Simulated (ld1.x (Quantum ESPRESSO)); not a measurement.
**Ra: pseudopotential generation (part 2 of 2)**

The same run, continued: radium (Ra, Z = 88), core [Rn], reference valence 6d0 7s1 7p1, valence charge 2. Method: TM potential, PBE, scalar-relativistic, made with ld1.x (Quantum ESPRESSO) 7.5.

## Output of the test run (extracts), continued
```
     ---------------------- Testing the pseudopotential ----------------------

     Ra
     scalar relativistic calculation

     atomic number is 88.00   valence charge is  2.00
     dft =PBE   lsd =0 sic =0 latt =0  beta=0.20 tr2=1.0E-14
     mesh =1287 r(mesh) =  99.25211 xmin = -7.00 dx = 0.01250

     n l     nl             e AE (Ry)        e PS (Ry)    De AE-PS (Ry)
     3 2     6D   1( 1.00)       -0.08275       -0.08112       -0.00163
     1 0     7S   1( 1.00)       -0.22924       -0.22970        0.00046
     2 1     7P   1( 0.00)       -0.07170       -0.07336        0.00167

     eps = 7.3E-15  iter = 20

     Etot =  -49948.484125 Ry,  -24974.242063 Ha, -679583.746967 eV
     Etotps =    -7.779590 Ry,      -3.889795 Ha,    -105.846710 eV
     dEtot_ae =      -0.026499 Ry
     dEtot_ps =      -0.024286 Ry,   Delta E=      -0.002213 Ry

     Ekin =       0.808738 Ry,       0.404369 Ha,      11.003448 eV
     Encl =      -1.307649 Ry,      -0.653825 Ha,     -17.791471 eV
     Ehrt =       0.765842 Ry,       0.382921 Ha,      10.419813 eV
     Ecxc =      -7.463239 Ry,      -3.731619 Ha,    -101.542539 eV
     (Ecc =      -6.776251 Ry,      -3.388125 Ha,     -92.195585 eV)
     Epseu=      -0.583282 Ry,      -0.291641 Ha,      -7.935960 eV

     ---------------------- End of pseudopotential test ----------------------

     ---------------------- Testing the pseudopotential ----------------------

     Ra
     scalar relativistic calculation

     atomic number is 88.00   valence charge is  2.00
     dft =PBE   lsd =0 sic =0 latt =0  beta=0.20 tr2=1.0E-14
     mesh =1287 r(mesh) =  99.25211 xmin = -7.00 dx = 0.01250

     n l     nl             e AE (Ry)        e PS (Ry)    De AE-PS (Ry)
     3 2     6D   1( 1.00)       -0.40653       -0.40301       -0.00352
     1 0     7S   1( 0.00)       -0.53072       -0.52979       -0.00093
     2 1     7P   1( 0.00)       -0.31751       -0.31779        0.00027

     eps = 3.2E-15  iter =  5

     Etot =  -49948.109350 Ry,  -24974.054675 Ha, -679578.647889 eV
     Etotps =    -7.405254 Ry,      -3.702627 Ha,    -100.753610 eV
     dEtot_ae =       0.348277 Ry
     dEtot_ps =       0.350050 Ry,   Delta E=      -0.001773 Ry

     Ekin =       0.902365 Ry,       0.451183 Ha,      12.277305 eV
     Encl =      -0.452774 Ry,      -0.226387 Ha,      -6.160301 eV
     Ehrt =       0.244321 Ry,       0.122160 Ha,       3.324153 eV
     Ecxc =      -7.249225 Ry,      -3.624612 Ha,     -98.630730 eV
     (Ecc =      -6.776251 Ry,      -3.388125 Ha,     -92.195585 eV)
     Epseu=      -0.849941 Ry,      -0.424971 Ha,     -11.564038 eV

     ---------------------- End of pseudopotential test ----------------------

     ---------------------- Testing the pseudopotential ----------------------

     Ra
     scalar relativistic calculation

     atomic number is 88.00   valence charge is  2.00
     dft =PBE   lsd =0 sic =0 latt =0  beta=0.20 tr2=1.0E-14
     mesh =1287 r(mesh) =  99.25211 xmin = -7.00 dx = 0.01250

     n l     nl             e AE (Ry)        e PS (Ry)    De AE-PS (Ry)
     3 2     6D   1( 0.50)       -0.08846       -0.08683       -0.00163
     1 0     7S   1( 1.50)       -0.23432       -0.23419       -0.00013
     2 1     7P   1( 0.00)       -0.07231       -0.07334        0.00103

     eps = 9.4E-15  iter = 10

     Etot =  -49948.557130 Ry,  -24974.278565 Ha, -679584.740251 eV
     Etotps =    -7.853597 Ry,      -3.926799 Ha,    -106.853635 eV
     dEtot_ae =      -0.099504 Ry
     dEtot_ps =      -0.098294 Ry,   Delta E=      -0.001210 Ry

     Ekin =       0.558986 Ry,       0.279493 Ha,       7.605387 eV
     Encl =      -1.435271 Ry,      -0.717635 Ha,     -19.527854 eV
     Ehrt =       0.762956 Ry,       0.381478 Ha,      10.380546 eV
     Ecxc =      -7.433288 Ry,      -3.716644 Ha,    -101.135035 eV
     (Ecc =      -6.776251 Ry,      -3.388125 Ha,     -92.195585 eV)
     Epseu=      -0.306980 Ry,      -0.153490 Ha,      -4.176679 eV

     ---------------------- End of pseudopotential test ----------------------

     ---------------------- Testing the pseudopotential ----------------------

     Ra
     scalar relativistic calculation

     atomic number is 88.00   valence charge is  2.00
     dft =PBE   lsd =0 sic =0 latt =0  beta=0.20 tr2=1.0E-14
     mesh =1287 r(mesh) =  99.25211 xmin = -7.00 dx = 0.01250

     n l     nl             e AE (Ry)        e PS (Ry)    De AE-PS (Ry)
     3 2     6D   1( 0.00)       -0.51430       -0.51757        0.00327
     1 0     7S   1( 0.00)       -0.61904       -0.62157        0.00254
     2 1     7P   1( 1.00)       -0.39418       -0.39467        0.00049

     eps = 3.0E-15  iter =  9

     Etot =  -49948.004637 Ry,  -24974.002318 Ha, -679577.223196 eV
     Etotps =    -7.301491 Ry,      -3.650746 Ha,     -99.341850 eV
     dEtot_ae =       0.452990 Ry
     dEtot_ps =       0.453812 Ry,   Delta E=      -0.000823 Ry

     Ekin =       0.347062 Ry,       0.173531 Ha,       4.722019 eV
     Encl =      -0.713595 Ry,      -0.356797 Ha,      -9.708955 eV
     Ehrt =       0.161697 Ry,       0.080849 Ha,       2.200004 eV
     Ecxc =      -7.017980 Ry,      -3.508990 Ha,     -95.484480 eV
     (Ecc =      -6.776251 Ry,      -3.388125 Ha,     -92.195585 eV)
     Epseu=      -0.078676 Ry,      -0.039338 Ha,      -1.070438 eV

     ---------------------- End of pseudopotential test ----------------------
```

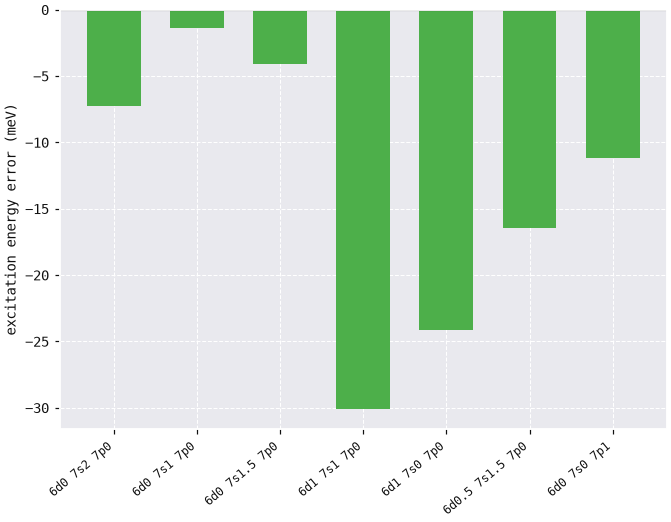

*Errors, all-electron minus pseudo, of the energies of valence configurations relative to the unpolarised reference 6d0 7s1 7p1.*

- Worst configuration: 6d1 7s1 7p0 (neutral): the error is -30 meV on an all-electron energy of -0.36 eV relative to the reference, or 8.4 %.
- Errors in meV: 6d0 7s2 7p0: -7.3; 6d0 7s1 7p0: -1.4; 6d0 7s1.5 7p0: -4.1; 6d1 7s1 7p0: -30; 6d1 7s0 7p0: -24; 6d0.5 7s1.5 7p0: -16; 6d0 7s0 7p1: -11. The potential isn't sound: its ghost test gives ghost state below the valence levels: p at -44.1 eV.

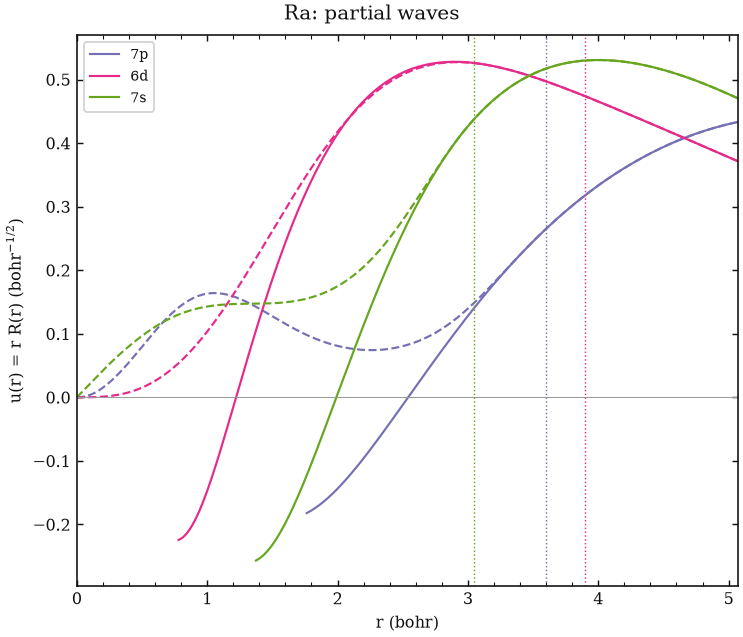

*Partial waves u(r) = r R(r), all-electron (solid) and pseudo (dashed). Dotted lines mark the matching radii. The innermost oscillations of some all-electron curves aren't drawn.*

Pseudo-waves: 7p has no node; 6d has no node; 7s has no node.

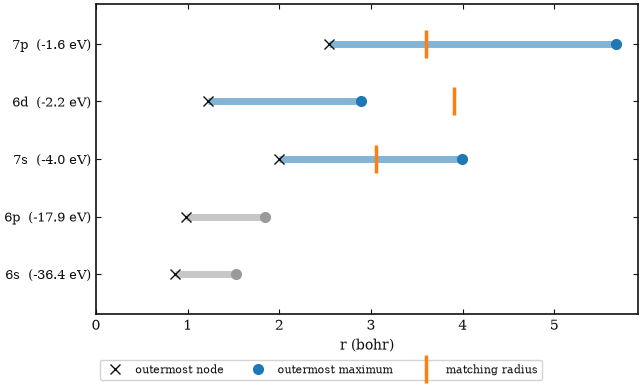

*Outer shells of the all-electron reference atom: each bar runs from the outermost node (or the nucleus) to the outermost maximum of u(r); the tick is the radius chosen for the pseudo-wave. Shells without a tick have no pseudo-wave of their own. Levels, nodes and maxima are from ld1.x, scalar-relativistic.*

- Radii against the shells: 7s: 3.05 bohr, between node and maximum; 6d: 3.90 bohr, outside the maximum; 7p: 3.60 bohr, between node and maximum.

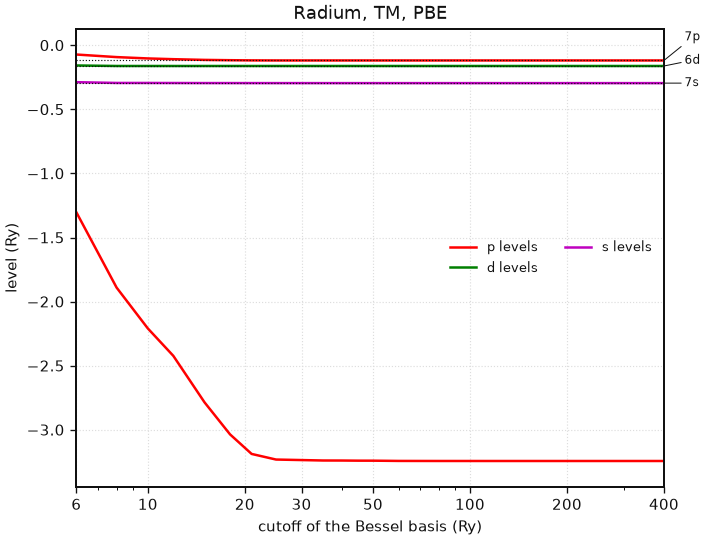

*The pseudo-atom Hamiltonian at the reference potential is diagonalised in spherical Bessel functions (20 bohr box) up to the cutoff. Curves: the lowest levels of each channel that holds a bound state. Dotted lines: the all-electron valence levels.*

- Ghost states: ghost state below the valence levels: p at -44.1 eV. A ghost is a state of the pseudo-atom that lies below a valence level of its channel, or is bound in a channel without one, and matches no all-electron valence level; bound levels above the valence ones can be real empty states. In Ry: p -3.24.
- All-electron valence levels: 7p: -0.12 Ry; 6d: -0.16 Ry; 7s: -0.30 Ry.
- Onset of the ghost: the lowest p curve lies clearly below the lowest valence level of its channel already at the lowest cutoff, 6 Ry, and ends at -3.24 Ry.

## Summary

- outcome: generated, with a ghost state
- cutoffs needed: 15 Ry and 21 Ry (the cutoffs, on a coarse ladder, from which the occupation-weighted sum of valence levels, in a spherical-Bessel basis at the reference potential, stays within 10 and 1 mRy of its value at 400 Ry); ghost states and empty shells don't enter this sum
- ghost test: ghost state below the valence levels: p at -44.1 eV (spherical-Bessel basis up to 400 Ry, 20 bohr box)
- largest excitation error: -30 meV (all-electron minus pseudo) for 6d1 7s1 7p0, out of 7 test configurations
- range over which the phases arctan(r u′/u) at the test radius agree within 0.05 rad (a looser test near the poles than one of phase shifts): s: up to about 0.1 Ry; p: between about -1.0 and 0.1 Ry; d: up to about 1.0 Ry
- hardware: 1 CPU thread, shared host
- wall time: 5.4 s

## Remarks

The potential has a bound ghost state, so it can't be used as it stands.
